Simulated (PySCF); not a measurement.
# C₃H₇FOSi (SMILES C/C(F)=C/O[SiH3]): what the fields show

Input

```
{"job": {"kind": "nmr", "xc": "PBE0", "basis": "pcSseg-1"}, "charge": 0, "multiplicity": 1}
C     -2.278799     0.446625    -0.335671
C     -0.821716     0.204752    -0.237550
F     -0.119772     1.254022     0.249755
C     -0.158760    -0.908514    -0.568041
O      1.166407    -1.109847    -0.472384
Si     2.411740    -0.103202     0.047810
H     -2.487598     1.318366    -0.976982
H     -2.787793    -0.428360    -0.760678
H     -2.711854     0.655568     0.656499
H     -0.710780    -1.766078    -0.961356
H      2.530468     1.110128    -0.809456
H      2.253748     0.273120     1.481054
H      3.627175    -0.946595    -0.114143
```

Launched as:

```sh
OMP_NUM_THREADS=1 python probes_run.py task.json out
```

Geometry: PBE0-D3(BJ)/def2-SVP.

Level of theory: PySCF, PBE0/pcSseg-1, SCF density, gas phase, non-relativistic.

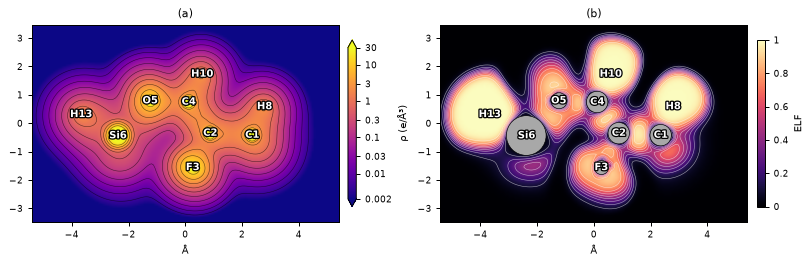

Figure 1. (a) total electron density; (b) electron localisation function on the plane of atoms C1, C2 and C4. Grey discs cover the atomic cores in the ELF map.

Question: Interpret the plot.

Answer: The section cuts through C, F, O, Si and H sites. C–C (1.34 Å): ρ is about 2.3 e/Å³ halfway; the ELF peaks at about 0.90 between the atoms: a multiple bond. C–O (1.34 Å): ρ is about 2.3 e/Å³ halfway; the ELF peaks at about 0.85 between the atoms; a polar covalent bond. C–F (1.35 Å): the density is about 2.2 e/Å³ at the midpoint, with its minimum of 1.7 e/Å³ about 0.5 Å from C; the ELF peaks at about 0.85 between the atoms (a shared but strongly polarised pair). Si–O (1.68 Å): the density is about 1 e/Å³ at the midpoint; the ELF peaks at about 0.85 between the atoms, as expected for a shared but strongly polarised pair. C–H (1.09 Å): ρ is about 2 e/Å³ halfway; the ELF climbs to about 1 towards the hydrogen, as it does in any bond to H (a covalent bond by its length). The ELF also peaks beside O5, away from the bonds: lone-pair regions.

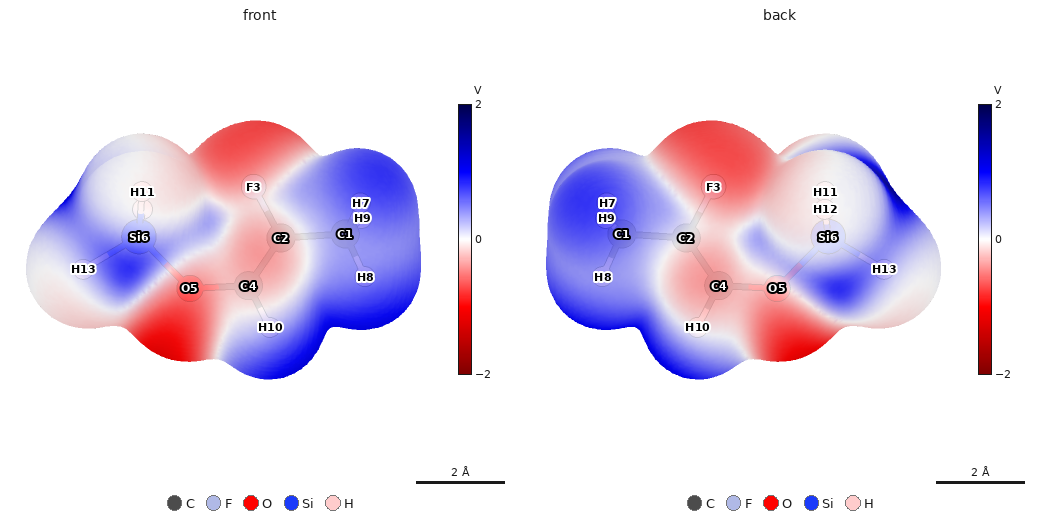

Figure 2. The molecular electrostatic potential painted on the density surface at 0.002 e/bohr³, seen from the front and from behind; the colour scale runs from red (negative) to blue (positive).

Question: Which sites attract a positive test charge, and which a negative one?

Answer: A positive charge is drawn to the negative regions and a negative charge to the positive ones. The most negative region (about −1.1 V, or −25 kcal/mol for a unit charge) lies over O5, the most positive (about +1.5 V, or +35 kcal/mol for a unit charge) over Si6. O5 is a likely acceptor of a hydrogen bond.

Question: What dipole moment does the calculation give?

Answer: Its dipole moment is 1.43 D.

The PBE0/pcSseg-1 NMR shielding run behind this (13 atoms in its input) took 18 s (wall time) on one thread of Arm Neoverse V2, with a peak memory of 0.78 GiB. The host was shared with other jobs, which can slow a run.
